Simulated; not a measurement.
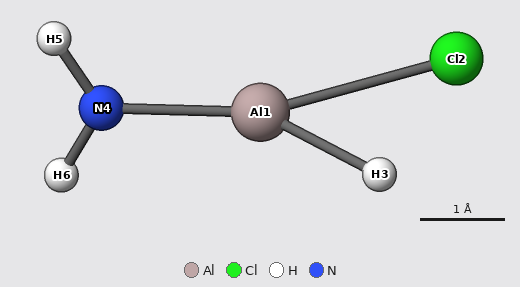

**Figure 1.** The structure as given in the input (ball-and-stick view, seen on its broad side; atoms are numbered from 1 in the order of the input). Sticks mark near contacts. Bond lengths as drawn: Al–Cl 2.43 Å, Al–H 1.76 Å, Al–N 1.92 Å and H–N 1.06 Å.

# Geometry relaxation of AlNH3Cl

AlNH3Cl, computed with RKS B3LYP-D4/def2-SVP.

The input holds or restrains some coordinates. It belongs to a series of runs on one base structure; here: pulled along the bonds that form and break, towards end A. Figures and captions count atoms from 1; the log counts them from 0 in places.

### The input
```yaml
crystal:
  periodic: [false, false, false]
  atoms:
    - { symbol: Al, position_ang: [0.0, 0.0, 0.0] }
    - { symbol: Cl, position_ang: [1.5382, 0.0, 1.8812] }
    - { symbol: H, position_ang: [1.7598, 0.0, 0.023] }
    - { symbol: "N", position_ang: [-1.6627, 0.0, -0.96] }
    - { symbol: H, position_ang: [-2.3316, -0.8164, -0.8614] }
    - { symbol: H, position_ang: [-1.9118, 0.8164, -1.5886] }
basis:
  gaussian: { orbitals: def2-SVP }
hamiltonian:
  xc: b3lyp
  dispersion: d4
relax:
  f_tol: 0.15
  max_steps: 25
  restrain:
    - { distance: [1, 2], at: 2.57, k: 30.0 }
    - { distance: [0, 1], at: 2.23, k: 30.0 }
    - { distance: [0, 2], at: 1.56, k: 30.0 }
```

Machine: 1 thread of Arm Neoverse V2, 24 GiB of memory available, shared host.

Run as:
```bash
dft run input.yaml --threads 1 --pin off --max-ram 2048MiB --backend cpu --events-out ev --progress --plain --runs-dir out
```

### Output
```
The last accepted step is kept in [file] (removed where the run ends without a failure and the disk answers)
Engine: dft, aarch64-unknown-linux-gnu
Functional definition: B3LYP
  parameter a0 = 0.2
  parameter ax = 0.72
  parameter ac = 0.81
  exchange = (1 - a0 - ax)*slater_x + ax*b88_x + a0*exact_x
  correlation = (1 - ac)*vwn_rpa_c + ac*lyp_c
665 factors; integrals over basis functions are off by at most 3.6e-4 eV
mean field evaluation 1: about -20643.8740 eV, gradient 5.8e1 eV
mean field evaluation 2: about -20611.0838 eV, gradient 1.1e2 eV
mean field evaluation 4: about -20650.7236 eV, gradient 1.3e1 eV
mean field evaluation 8: about -20651.3133 eV, gradient 6.6e-1 eV
mean field evaluation 16: about -20651.3148 eV, gradient 1.0e-4 eV
mean field -20651.31483462 eV, -758.9218222082 hartree, gradient 1.5e-5 eV, S^2 0.000000; 0 other end points of the search recorded, 0 dependent functions left out
the calculation of the forces begins
reference -20651.31506641 eV, -758.9218307265 hartree; 20, 20 occupied and 45, 45 virtual orbitals, 665 factors
relax step   1: F+E_penalty+E_count = -20651.45917546 eV  Δ(F+E_penalty+E_count) = +0.000e0 eV  max|allowed force component| = 2.044e0 eV/Å  E_restraint = 8.52111620 eV  max|allowed force component, restraints' pulls added| = 2.293e1 eV/Å  Δτ_max = 0.0000 Å  (28 SCF iters, accepted)
  distance Cl 1 - H 2 = 1.8714 Å
  distance Al 0 - Cl 1 = 2.4300 Å
  distance Al 0 - H 2 = 1.7600 Å
these checks for a lower state are left out or cut short: starts, cluster_reference, orbital_swaps, neighbouring_geometries, increment
665 factors; integrals over basis functions are off by at most 5.1e-4 eV
mean field -20652.23184680 eV, -758.9555217843 hartree, gradient 2.0e-5 eV, S^2 0.000000; 0 other end points of the search recorded, 0 dependent functions left out
the calculation of the forces begins
reference -20652.23208318 eV, -758.9555304712 hartree; 20, 20 occupied and 45, 45 virtual orbitals, 665 factors
relax step   2: F+E_penalty+E_count = -20652.37236908 eV  Δ(F+E_penalty+E_count) = -9.132e-1 eV  max|allowed force component| = 1.944e0 eV/Å  E_restraint = 2.69646432 eV  max|allowed force component, restraints' pulls added| = 1.259e1 eV/Å  Δτ_max = 0.1995 Å  (34 SCF iters, accepted)
  distance Cl 1 - H 2 = 2.1981 Å
  distance Al 0 - Cl 1 = 2.4052 Å
  distance Al 0 - H 2 = 1.6636 Å
these checks for a lower state are left out or cut short: starts, cluster_reference, orbital_swaps, neighbouring_geometries, increment
665 factors; integrals over basis functions are off by at most 6.1e-4 eV
mean field evaluation 32: about -20653.1242 eV, gradient 9.6e-6 eV
mean field -20653.12416247 eV, -758.9883137805 hartree, gradient 9.7e-6 eV, S^2 0.000000; 0 other end points of the search recorded, 0 dependent functions left out
the calculation of the forces begins
reference -20653.12439780 eV, -758.9883224286 hartree; 20, 20 occupied and 45, 45 virtual orbitals, 665 factors
relax step   3: F+E_penalty+E_count = -20653.26544236 eV  Δ(F+E_penalty+E_count) = -8.931e-1 eV  max|allowed force component| = 1.852e0 eV/Å  E_restraint = 0.29017717 eV  max|allowed force component, restraints' pulls added| = 4.012e0 eV/Å  Δτ_max = 0.1949 Å  (29 SCF iters, accepted)
  distance Cl 1 - H 2 = 2.4669 Å
  distance Al 0 - Cl 1 = 2.3087 Å
  distance Al 0 - H 2 = 1.6102 Å
these checks for a lower state are left out or cut short: starts, cluster_reference, orbital_swaps, neighbouring_geometries, increment
665 factors; integrals over basis functions are off by at most 6.6e-4 eV
mean field -20653.96476318 eV, -759.0192052867 hartree, gradient 7.6e-6 eV, S^2 0.000000; 0 other end points of the search recorded, 0 dependent functions left out
the calculation of the forces begins
reference -20653.96499506 eV, -759.0192138080 hartree; 20, 20 occupied and 45, 45 virtual orbitals, 665 factors
relax step   4: F+E_penalty+E_count = -20654.11117528 eV  Δ(F+E_penalty+E_count) = -8.457e-1 eV  max|allowed force component| = 1.416e0 eV/Å  E_restraint = 0.01286468 eV  max|allowed force component, restraints' pulls added| = 1.167e0 eV/Å  Δτ_max = 0.1947 Å  (29 SCF iters, accepted)
  distance Cl 1 - H 2 = 2.5924 Å
  distance Al 0 - Cl 1 = 2.2168 Å
  distance Al 0 - H 2 = 1.5734 Å
these checks for a lower state are left out or cut short: starts, cluster_reference, orbital_swaps, neighbouring_geometries, increment
665 factors; integrals over basis functions are off by at most 7.1e-4 eV
mean field -20654.35344489 eV, -759.0334890762 hartree, gradient 9.8e-6 eV, S^2 0.000000; 0 other end points of the search recorded, 0 dependent functions left out
the calculation of the forces begins
reference -20654.35367093 eV, -759.0334973830 hartree; 20, 20 occupied and 45, 45 virtual orbitals, 665 factors
relax step   5: F+E_penalty+E_count = -20654.50643324 eV  Δ(F+E_penalty+E_count) = -3.953e-1 eV  max|allowed force component| = 1.453e0 eV/Å  E_restraint = 0.09454339 eV  max|allowed force component, restraints' pulls added| = 8.057e-1 eV/Å  Δτ_max = 0.1947 Å  (28 SCF iters, accepted)
  distance Cl 1 - H 2 = 2.6358 Å
  distance Al 0 - Cl 1 = 2.1867 Å
  distance Al 0 - H 2 = 1.5500 Å
these checks for a lower state are left out or cut short: starts, cluster_reference, orbital_swaps, neighbouring_geometries, increment
665 factors; integrals over basis functions are off by at most 7.2e-4 eV
mean field -20654.41423657 eV, -759.0357231291 hartree, gradient 1.1e-5 eV, S^2 0.000000; 0 other end points of the search recorded, 0 dependent functions left out
the calculation of the forces begins
reference -20654.41446222 eV, -759.0357314215 hartree; 20, 20 occupied and 45, 45 virtual orbitals, 665 factors
relax step   6: F+E_penalty+E_count = -20654.56787962 eV  Δ(F+E_penalty+E_count) = -6.145e-2 eV  max|allowed force component| = 1.381e0 eV/Å  E_restraint = 0.08410524 eV  max|allowed force component, restraints' pulls added| = 7.628e-1 eV/Å  Δτ_max = 0.2000 Å  (27 SCF iters, accepted)
  distance Cl 1 - H 2 = 2.6316 Å
  distance Al 0 - Cl 1 = 2.1891 Å
  distance Al 0 - H 2 = 1.5482 Å
these checks for a lower state are left out or cut short: starts, cluster_reference, orbital_swaps, neighbouring_geometries, increment
665 factors; integrals over basis functions are off by at most 7.3e-4 eV
mean field -20654.50837339 eV, -759.0391825936 hartree, gradient 1.7e-5 eV, S^2 0.000000; 0 other end points of the search recorded, 0 dependent functions left out
the calculation of the forces begins
reference -20654.50859840 eV, -759.0391908626 hartree; 20, 20 occupied and 45, 45 virtual orbitals, 665 factors
relax step   7: F+E_penalty+E_count = -20654.66301753 eV  Δ(F+E_penalty+E_count) = -9.514e-2 eV  max|allowed force component| = 1.446e0 eV/Å  E_restraint = 0.12703223 eV  max|allowed force component, restraints' pulls added| = 1.082e0 eV/Å  Δτ_max = 0.1752 Å  (27 SCF iters, accepted)
  distance Cl 1 - H 2 = 2.6489 Å
  distance Al 0 - Cl 1 = 2.1842 Å
  distance Al 0 - H 2 = 1.5482 Å
these checks for a lower state are left out or cut short: starts, cluster_reference, orbital_swaps, neighbouring_geometries, increment
665 factors; integrals over basis functions are off by at most 7.7e-4 eV
mean field evaluation 64: about -20654.5158 eV, gradient 2.5e-1 eV
mean field -20654.51629600 eV, -759.0394737440 hartree, gradient 5.4e-6 eV, S^2 0.000000; 0 other end points of the search recorded, 0 dependent functions left out
the calculation of the forces begins
reference -20654.51652212 eV, -759.0394820539 hartree; 20, 20 occupied and 45, 45 virtual orbitals, 665 factors
relax step   8: F+E_penalty+E_count = -20654.67245642 eV  Δ(F+E_penalty+E_count) = -9.439e-3 eV  max|allowed force component| = 1.434e0 eV/Å  E_restraint = 0.09126701 eV  max|allowed force component, restraints' pulls added| = 2.031e-1 eV/Å  Δτ_max = 0.2000 Å  (27 SCF iters, accepted)
  distance Cl 1 - H 2 = 2.6209 Å
  distance Al 0 - Cl 1 = 2.1726 Å
  distance Al 0 - H 2 = 1.5460 Å
these checks for a lower state are left out or cut short: starts, cluster_reference, orbital_swaps, neighbouring_geometries, increment
665 factors; integrals over basis functions are off by at most 7.5e-4 eV
mean field -20654.52455592 eV, -759.0397772904 hartree, gradient 1.7e-5 eV, S^2 0.000000; 0 other end points of the search recorded, 0 dependent functions left out
the calculation of the forces begins
reference -20654.52478099 eV, -759.0397855618 hartree; 20, 20 occupied and 45, 45 virtual orbitals, 665 factors
relax step   9: F+E_penalty+E_count = -20654.67981252 eV  Δ(F+E_penalty+E_count) = -7.356e-3 eV  max|allowed force component| = 1.390e0 eV/Å  E_restraint = 0.09283560 eV  max|allowed force component, restraints' pulls added| = 6.618e-2 eV/Å  Δτ_max = 0.0499 Å  (26 SCF iters, accepted)
  distance Cl 1 - H 2 = 2.6242 Å
  distance Al 0 - Cl 1 = 2.1750 Å
  distance Al 0 - H 2 = 1.5448 Å
```

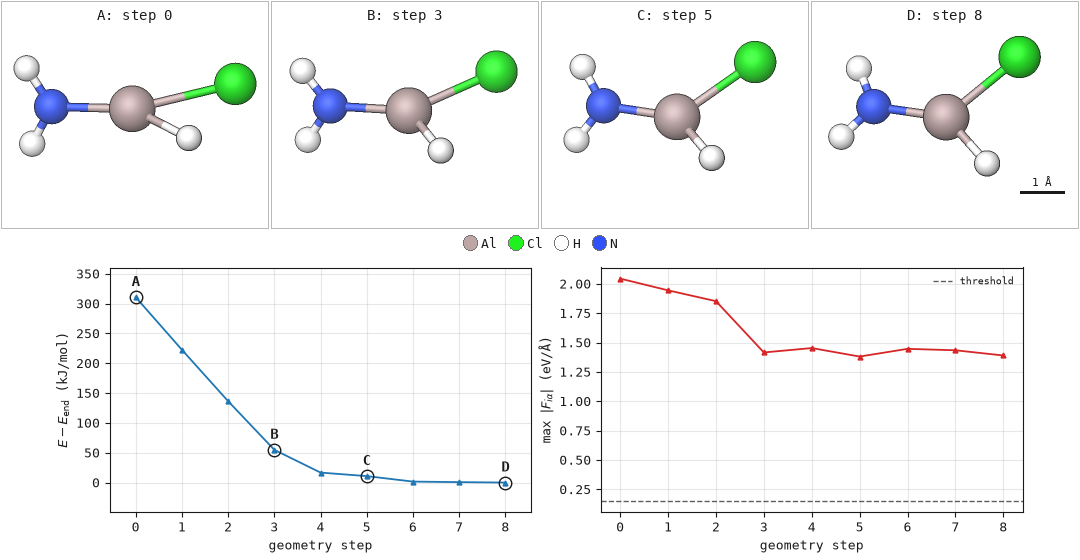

**Figure 2.** Frames of the restrained relaxation (ball-and-stick view, seen at a tilt) above the curves, on which the letters mark them (the first geometry is step 0 here and step 1 in the log).

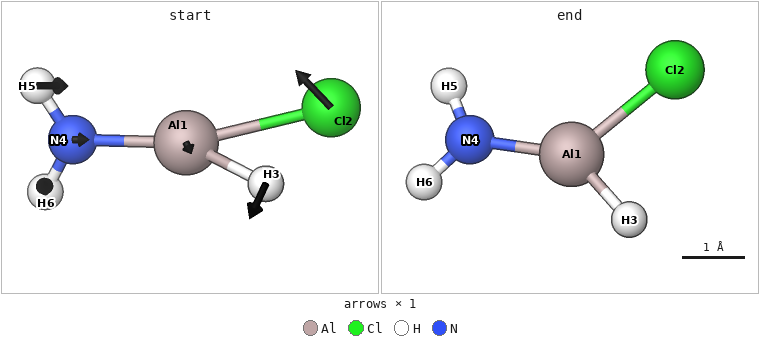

**Figure 3.** Before (left) and after (right) the restrained relaxation, at one scale (ball-and-stick view, seen at a tilt). The black arrows give the displacements, at true length. After 8 geometry steps the energy has fallen by 310.7 kJ/mol. The largest force component goes from 2 to 1.4 eV/Å. The atom that moves furthest after the best rigid fit is Cl2 (0.85 Å). Largest moves by element: Cl 0.85 Å, H 0.70 Å, N 0.29 Å, Al 0.23 Å. Among the contacts that change: Al1–Cl2 2.430 → 2.175 Å, Al1–H3 1.760 → 1.545 Å, Al1–N4 1.920 → 1.757 Å, N4–H5 1.060 → 1.016 Å. Among the angles that change: Cl2–Al1–H3 50.0° → 88.0°, Cl2–Al1–N4 159.3° → 130.0°, H5–N4–H6 120.0° → 110.3°. (Atoms are counted from 1 in the order of the input.)

```
665 factors; integrals over basis functions are off by at most 7.5e-4 eV
mean field -20654.52455592 eV, -759.0397772904 hartree, gradient 1.7e-5 eV, S^2 0.000000; 1 other end points of the search recorded, 0 dependent functions left out
the calculation of the forces begins
reference -20654.52478099 eV, -759.0397855618 hartree; 20, 20 occupied and 45, 45 virtual orbitals, 665 factors
Total energy: -20654.68003760 eV, -759.0454911367 hartree
Atom 0 at     0.194180     0.062264    -0.107950 Å, force     0.989815    -0.241879     1.389747 eV/Å
Atom 1 at     0.867559    -0.414768     1.904448 Å, force    -1.023852    -0.154405    -0.055194 eV/Å
Atom 2 at     1.658349     0.408355    -0.458493 Å, force     0.061116     0.412222    -1.373887 eV/Å
Atom 3 at    -1.417687    -0.002093    -0.803359 Å, force    -0.022689    -0.021961     0.066184 eV/Å
Atom 4 at    -2.241432    -0.291149    -0.282818 Å, force    -0.020781     0.004416    -0.027899 eV/Å
Atom 5 at    -1.669069     0.237391    -1.757627 Å, force     0.016391     0.001607     0.001048 eV/Å
Dipole moment:    -0.577636     0.070896    -0.568457 e Å
```

### Trajectory as extended XYZ (Å, eV, eV/Å), 9 frames, from step=1 to step=9
```
6
Properties=species:S:1:pos:R:3:forces:R:3 step=1 energy=-20651.45917
Al    0.0000    0.0000    0.0000    0.7207   0.2079  -1.1137
Cl    1.5382    0.0000    1.8812   -1.2396  -0.0730   1.4730
H     1.7598    0.0000    0.0230   -1.3299   0.0357  -2.0442
N    -1.6627    0.0000   -0.9600    1.2161  -0.3122   1.1520
H    -2.3316   -0.8164   -0.8614    0.6330   1.7052  -0.4551
H    -1.9118    0.8164   -1.5886   -0.0003  -1.5636   0.9881
6
Properties=species:S:1:pos:R:3:forces:R:3 step=2 energy=-20652.37237
Al    0.0750    0.0029    0.0328    0.5235   0.1056  -0.2735
Cl    1.4489   -0.0012    2.0070   -1.9444  -0.0650   0.2527
H     1.7257    0.0006   -0.1736   -1.2083   0.0601  -1.9096
N    -1.6315   -0.0021   -0.9362    1.6242  -0.1344   1.1360
H    -2.3198   -0.7961   -0.8635    0.7590   1.4058  -0.1911
H    -1.9064    0.7958   -1.5723    0.2461  -1.3721   0.9855
6
Properties=species:S:1:pos:R:3:forces:R:3 step=3 energy=-20653.26544
Al    0.1425    0.0036    0.0800   -0.1592   0.0667  -0.2978
Cl    1.3092   -0.0037    2.0722   -1.8522  -0.0618  -0.3631
H     1.6900    0.0045   -0.3651   -0.8264   0.0712  -1.3731
N    -1.5747   -0.0047   -0.8991    1.6251  -0.0760   1.0984
H    -2.2892   -0.7632   -0.8545    0.7306   0.9008   0.1093
H    -1.8858    0.7636   -1.5393    0.4820  -0.9009   0.8264
6
Properties=species:S:1:pos:R:3:forces:R:3 step=4 energy=-20654.11117
Al    0.1659    0.0073    0.0446   -0.1516  -0.0202   0.0209
Cl    1.1165   -0.0159    2.0471   -1.4156  -0.0697  -0.2195
H     1.6455    0.0189   -0.4906   -0.3614   0.1118  -1.1921
N    -1.4935   -0.0111   -0.8395    1.1672  -0.0324   0.8097
H    -2.2260   -0.7294   -0.7908    0.3824   0.3238   0.2473
H    -1.8164    0.7302   -1.4765    0.3789  -0.3133   0.3336
6
Properties=species:S:1:pos:R:3:forces:R:3 step=5 energy=-20654.50643
Al    0.1594    0.0188   -0.0449    1.4530  -0.1015   1.3748
Cl    0.9434   -0.0872    1.9937   -1.1100  -0.1081  -0.1157
H     1.6242    0.0925   -0.5463   -0.0080   0.2116  -1.2604
N    -1.4264   -0.0140   -0.7868   -0.7223  -0.1062  -0.2024
H    -2.1908   -0.6775   -0.6306    0.2578   0.3233   0.1326
H    -1.7180    0.6674   -1.4908    0.1295  -0.2192   0.0711
6
Properties=species:S:1:pos:R:3:forces:R:3 step=6 energy=-20654.56788
Al    0.1661    0.1281   -0.0577    1.1059  -0.6432   1.3807
Cl    0.9129   -0.2356    1.9677   -1.0982   0.0357  -0.1445
H     1.6405    0.1775   -0.5274    0.0148   0.4570  -1.2975
N    -1.4261   -0.0185   -0.7963   -0.1339   0.1407  -0.0647
H    -2.2169   -0.5730   -0.4686    0.1200   0.2372   0.0320
H    -1.6846    0.5215   -1.6234   -0.0087  -0.2274   0.0939
6
Properties=species:S:1:pos:R:3:forces:R:3 step=7 energy=-20654.66302
Al    0.1712    0.1195   -0.0725    1.0508  -0.5561   1.4463
Cl    0.8874   -0.3326    1.9408   -1.0413  -0.0018  -0.1484
H     1.6434    0.2870   -0.5212   -0.0148   0.4590  -1.2864
N    -1.4386    0.0059   -0.7726    0.6413   0.3964  -0.3775
H    -2.2371   -0.4537   -0.3770   -0.5202  -0.1507   0.2293
H    -1.6344    0.3738   -1.7032   -0.1158  -0.1467   0.1367
6
Properties=species:S:1:pos:R:3:forces:R:3 step=8 energy=-20654.67246
Al    0.2187    0.0749   -0.1406    0.6915  -0.3052   1.4341
Cl    0.8204   -0.4165    1.8883   -0.9638  -0.1465  -0.0490
H     1.6985    0.4084   -0.4393    0.0763   0.4220  -1.4048
N    -1.4120   -0.0046   -0.8074   -0.0256  -0.0461   0.1897
H    -2.2239   -0.2920   -0.2600    0.1655   0.0320  -0.0367
H    -1.7098    0.2298   -1.7467    0.0562   0.0438  -0.1332
6
Properties=species:S:1:pos:R:3:forces:R:3 step=9 energy=-20654.67981
Al    0.1942    0.0623   -0.1080    0.9898  -0.2419   1.3897
Cl    0.8676   -0.4148    1.9044   -1.0239  -0.1544  -0.0552
H     1.6583    0.4084   -0.4585    0.0611   0.4122  -1.3739
N    -1.4177   -0.0021   -0.8034   -0.0227  -0.0220   0.0662
H    -2.2414   -0.2911   -0.2828   -0.0208   0.0044  -0.0279
H    -1.6691    0.2374   -1.7576    0.0164   0.0016   0.0010
```

### Summary

| quantity | value |
| --- | --- |
| outcome | converged under the restraints of the input |
| total energy | −20654.6800 eV |
| mean-field energy | −20654.5248 eV |
| largest force (length of the vector) at the end, held atoms and coordinates included | 1.723 eV/Å |
| wall time | 17 s |
| peak memory | 0.13 GiB |
